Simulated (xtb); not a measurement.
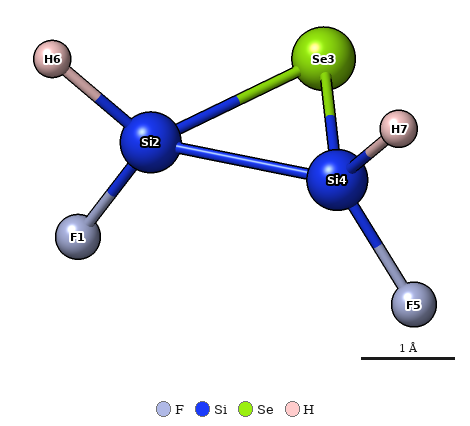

*The structure as given in the input (ball-and-stick view, seen at a tilt; atoms are numbered from 1 in the order of the input).*

Bond lengths as drawn: F–Si 1.60 Å, H–Si 1.45 Å, Se–Si 2.29 to 2.30 Å and Si–Si 2.26 Å.

## Energy and gradient calculation of Si2H2SeF2

Si2H2SeF2, computed with GFN1-xTB (xtb 6.7.1).

The geometry was optimised with GFN1-xTB.

**What the program printed**
```
* xtb version 6.7.1
   ID    Z sym.   atoms
    1    9 F      1, 5
    2   14 Si     2, 4
    3   34 Se     3
    4    1 H      6, 7

           -------------------------------------------------
          |                Calculation Setup                |
           -------------------------------------------------

          program call               : xtb struc.xyz --acc 3 -I xtb.inp --grad --gfn 1
          coordinate file            : struc.xyz
          omp threads                :                     1

           -------------------------------------------------
          |                 G F N 1 - x T B                 |
           -------------------------------------------------

      * Hamiltonian:
        H0-scaling (s, p, d)           1.850000    2.250000    2.000000
        zeta-weighting                 0.000000
      * Dispersion:
        s8                             2.400000
        a1                             0.630000
        a2                             5.000000
        s9                             0.000000
      * Repulsion:
        kExp                           1.500000
        rExp                           1.000000
      * Coulomb:
        alpha                          2.000000
        third order                    atomic
        anisotropic                    false
      * Halogen bond correction:
        rad-scale                      1.300000
        damping                        0.440000

          ...................................................
          :                      SETUP                      :
          :.................................................:
          :  # basis functions                  42          :
          :  # atomic orbitals                  39          :
          :  # shells                           17          :
          :  # electrons                        30          :
          :  # halogen bonds                     0          :
          :  max. iterations                   250          :
          :  Hamiltonian                  GFN1-xTB          :
          :  restarted?                      false          :
          :  GBSA solvation                  false          :
          :  PC potential                    false          :
          :  electronic temp.          300.0000000     K    :
          :  accuracy                    3.0000000          :
          :  -> integral cutoff          0.2022879E+02      :
          :  -> integral neglect         0.3000000E-07      :
          :  -> SCF convergence          0.3000000E-05 Eh   :
          :  -> wf. convergence          0.6000000E-04 e    :
          :  Broyden damping             0.4000000          :
          :  net charge                          0          :
          :  unpaired electrons                  0          :
          ...................................................

 iter      E             dE          RMSdq      gap      omega  full diag
   1    -18.6653416 -0.186653E+02  0.701E+00    3.81       0.0  T
   2    -18.6761771 -0.108356E-01  0.397E+00    3.81       1.0  T
   3    -18.6758298  0.347309E-03  0.593E-01    3.76       1.0  T
   4    -18.6768512 -0.102136E-02  0.264E-01    3.85       1.0  T
   5    -18.6772237 -0.372495E-03  0.150E-01    3.80       1.0  T
   6    -18.6773532 -0.129529E-03  0.236E-02    3.82       1.6  T
   7    -18.6773541 -0.899623E-06  0.278E-03    3.81      13.6  T
   8    -18.6773542 -0.682465E-07  0.219E-04    3.82     172.2  T
   9    -18.6773542 -0.204054E-09  0.740E-05    3.82     510.5  T

   *** convergence criteria satisfied after 9 iterations ***

         #    Occupation            Energy/Eh            Energy/eV
      -------------------------------------------------------------
         1        2.0000           -0.8603396             -23.4110
       ...           ...                  ...                  ...
         9        2.0000           -0.5442847             -14.8107
        10        2.0000           -0.5283397             -14.3769
        11        2.0000           -0.5082454             -13.8301
        12        2.0000           -0.4500554             -12.2466
        13        2.0000           -0.4217189             -11.4756
        14        2.0000           -0.4006715             -10.9028
        15        2.0000           -0.3680845             -10.0161 (HOMO)
        16                         -0.2278833              -6.2010 (LUMO)
        17                         -0.2071645              -5.6372
        18                         -0.1581572              -4.3037
        19                         -0.1441771              -3.9233
        20                         -0.1436409              -3.9087
       ...                                ...                  ...
        39                          2.0706916              56.3464
      -------------------------------------------------------------
                  HL-Gap            0.1402011 Eh            3.8151 eV
             Fermi-level           -0.2979839 Eh           -8.1086 eV

 SCC (total)                   0 d,  0 h,  0 min,  0.019 sec
 SCC setup                      ...        0 min,  0.000 sec (  0.774%)
 Dispersion                     ...        0 min,  0.000 sec (  0.507%)
 classical contributions        ...        0 min,  0.000 sec (  0.129%)
 integral evaluation            ...        0 min,  0.005 sec ( 26.628%)
 iterations                     ...        0 min,  0.006 sec ( 29.741%)
 molecular gradient             ...        0 min,  0.008 sec ( 40.066%)
 printout                       ...        0 min,  0.000 sec (  1.975%)

         :::::::::::::::::::::::::::::::::::::::::::::::::::::
         ::                     SUMMARY                     ::
         :::::::::::::::::::::::::::::::::::::::::::::::::::::
         :: total energy             -18.609319643769 Eh    ::
         :: gradient norm              0.000111490875 Eh/a0 ::
         :: HOMO-LUMO gap              3.815066726299 eV    ::
         ::.................................................::
         :: SCC energy               -18.677354182351 Eh    ::
         :: -> electrostatic           0.023234525207 Eh    ::
         :: repulsion energy           0.070778136124 Eh    ::
         :: dispersion energy         -0.002743597542 Eh    ::
         :: halogen bond corr.         0.000000000000 Eh    ::
         :: add. restraining           0.000000000000 Eh    ::
         :: total charge              -0.000000000000 e     ::
         :::::::::::::::::::::::::::::::::::::::::::::::::::::

           -------------------------------------------------
          |                Property Printout                |
           -------------------------------------------------

    * Orbital Energies and Occupations

         #    Occupation            Energy/Eh            Energy/eV
      -------------------------------------------------------------
         1        2.0000           -0.8603396             -23.4110
       ...           ...                  ...                  ...
         3        2.0000           -0.8330847             -22.6694
         4        2.0000           -0.6075662             -16.5327
         5        2.0000           -0.5787587             -15.7488
         6        2.0000           -0.5470094             -14.8849
         7        2.0000           -0.5465292             -14.8718
         8        2.0000           -0.5449863             -14.8298
         9        2.0000           -0.5442847             -14.8107
        10        2.0000           -0.5283397             -14.3769
        11        2.0000           -0.5082454             -13.8301
        12        2.0000           -0.4500554             -12.2466
        13        2.0000           -0.4217189             -11.4756
        14        2.0000           -0.4006715             -10.9028
        15        2.0000           -0.3680845             -10.0161 (HOMO)
        16                         -0.2278833              -6.2010 (LUMO)
        17                         -0.2071645              -5.6372
        18                         -0.1581572              -4.3037
        19                         -0.1441771              -3.9233
        20                         -0.1436409              -3.9087
        21                         -0.0802447              -2.1836
        22                         -0.0552425              -1.5032
        23                         -0.0523058              -1.4233
        24                         -0.0424956              -1.1564
        25                         -0.0272787              -0.7423
        26                          0.0087391               0.2378
       ...                                ...                  ...
        39                          2.0706916              56.3464
      -------------------------------------------------------------
                  HL-Gap            0.1402011 Eh            3.8151 eV
             Fermi-level           -0.2979839 Eh           -8.1086 eV

  Mulliken/CM5 charges         n(s)   n(p)   n(d)
     1F    -0.23729 -0.21685   1.767  5.471  0.000
     2Si    0.32736  0.17552   1.216  1.608  0.849
     3Se   -0.06173  0.02131   1.908  4.201 -0.047
     4Si    0.32734  0.17550   1.216  1.608  0.849
     5F    -0.23730 -0.21686   1.767  5.471  0.000
     6H    -0.05918  0.03070   1.059  0.000  0.000
     7H    -0.05919  0.03069   1.059  0.000  0.000

Wiberg/Mayer (AO) data.
largest (>0.10) Wiberg bond orders for each atom

 ---------------------------------------------------------------------------
     #   Z sym  total        # sym  WBO       # sym  WBO       # sym  WBO
 ---------------------------------------------------------------------------
     1   9 F    1.319 --     2 Si   1.260
     2  14 Si   4.545 --     1 F    1.260     3 Se   1.213     4 Si   1.102
                             6 H    0.905
     3  34 Se   2.533 --     4 Si   1.213     2 Si   1.213
     4  14 Si   4.545 --     5 F    1.260     3 Se   1.213     2 Si   1.102
                             7 H    0.905
     5   9 F    1.319 --     4 Si   1.260
     6   1 H    0.997 --     2 Si   0.905
     7   1 H    0.997 --     4 Si   0.905
 ---------------------------------------------------------------------------

Topologies differ in total number of bonds
Writing topology from bond orders to xtbtopo.mol

 dipole moment from electron density (au)
     X       Y       Z
  -0.5240   0.1256   0.7787  total (Debye):    2.407

           -------------------------------------------------
          | TOTAL ENERGY              -18.609319643769 Eh   |
          | GRADIENT NORM               0.000111490875 Eh/α |
          | HOMO-LUMO GAP               3.815066726299 eV   |
           -------------------------------------------------

------------------------------------------------------------------------
------------------------------------------------------------------------
 total:
 *  cpu-time:     0 d,  0 h,  0 min,  0.032 sec
 * ratio c/w:     0.993 speedup
 SCF:
 *  cpu-time:     0 d,  0 h,  0 min,  0.019 sec
 * ratio c/w:     0.989 speedup
```

**Standard error**
```
normal termination of xtb
```

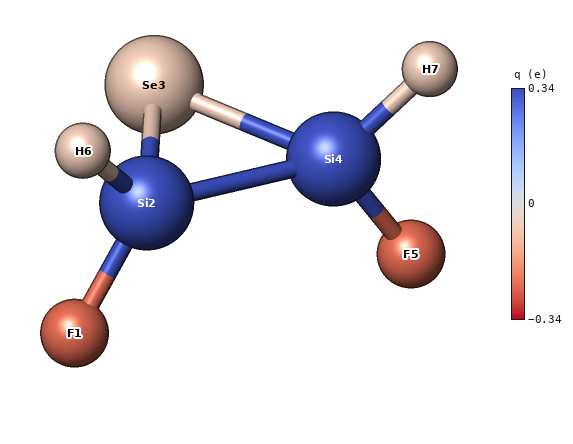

*Mulliken charges, as the colour of each atom (ball-and-stick view, seen at a tilt; atoms are numbered from 1 in the order of the input).*

By element: F −0.24, Si +0.33, Se −0.06 and H −0.06 e.

This output came from the following input.

**Input (struc.xyz)**
```
7
start
F     -0.589853    -2.029706    -1.151919
Si    -0.848665    -0.702242    -0.294874
Se    -0.226444     1.234648    -1.357108
Si     0.782813     0.576342     0.596030
F      2.348435     0.273104     0.452521
H     -2.248278    -0.863542     0.050342
H      0.781992     1.511397     1.704988
```

**File xtb.inp**
```
$chrg 0
$spin 0
$end
```

Run as:
```bash
xtb struc.xyz --acc 3 -I xtb.inp --grad --gfn 1 > run.log 2> xtb.err
```

**Results in brief**

```json
{"quantity": "outcome", "value": "converged"}
{"quantity": "electrons treated", "value": "30"}
{"quantity": "total energy", "value": "−18.609320 hartree"}
{"quantity": "dispersion energy", "value": "−0.002744 hartree"}
{"quantity": "basis functions", "value": "42"}
{"quantity": "largest force", "value": "0.004 eV/Å"}
{"quantity": "HOMO", "value": "−10.02 eV"}
{"quantity": "LUMO", "value": "−6.20 eV"}
{"quantity": "dipole moment", "value": "2.41 D"}
{"quantity": "hardware", "value": "1 thread of Intel Xeon @ 2.50GHz (Skylake/Cascade Lake), 189 GiB of memory available, shared host"}
{"quantity": "peak memory", "value": "0.07 GiB"}
```

**Remarks**

Settings chosen away from the usual ones: method = gfn1-xtb; task = gradient; x = {"accuracy": 3}; geo = {"prev": "A"}.
